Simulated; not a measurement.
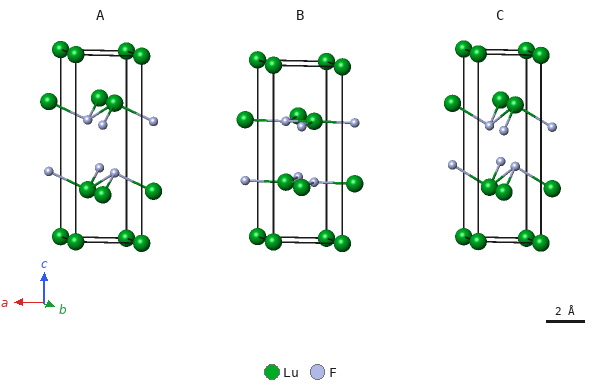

3 geometries from one relaxation of solid Lu3F2 (a generated structure, set up in P-3m1) (coarse preliminary run), in shuffled order. Style: ball-and-stick. Shown: the cell of the calculation, from a free direction.

Level of theory: DFT PBE, scalar-relativistic, plane waves, PAW. Settings: plane-wave cutoff 420 eV; k-point mesh 6 × 6 × 2; occupations gaussian; smearing width 0.1 eV; no spin polarisation; cell and atoms relaxed; force threshold 0.04 eV/Å; at most 70 steps.

**Order the frames from highest to lowest energy.**

B, A, C. They are steps 0, 4, 9, at +1.437 eV per cell of the calculation, +0.381 eV per cell of the calculation relative to the last. Over 8 accepted moves (9 points after the start) the energy falls by 1.437 eV per cell of the calculation. Largest force component: 0.25 eV/Å at the start, 0.016 eV/Å at the end. Pressure: −0.71 GPa at the start and −0.08 GPa at the end. At 1 point the geometry stayed and the basis and grid were re-selected for the new cell (energy shift of 0.2 meV per cell of the calculation at most each time). The largest moves relative to the cell, 0.63 Å, are those of F atoms. Largest moves by element: F 0.63 Å, Lu 0.46 Å. The volume changes by −11.9 %, with a = b 3.833 → 3.490 Å (−8.9 %), c 9.414 → 10.001 Å (+6.2 %). Near-neighbour distances that change, for instance: Lu–Lu 3.833 → 3.490 Å, Lu–Lu 3.748 → 3.409 Å, F–Lu 2.216 → 2.358 Å. Among the angles between lasting bonds that change: Lu–F–Lu 119.7° → 95.5°, F–Lu–F 119.7° → 95.5°. The space group stays P-3m1 (No. 164). Cost: 3.1 min on 1 thread of Intel(R) Xeon(R) Processor @ 2.50GHz (Skylake/Cascade Lake) (shared host), peak memory 0.45 GiB.

Limits of the set-up: without a dispersion correction the spacing of layers or molecules that only dispersion holds together is unreliable.
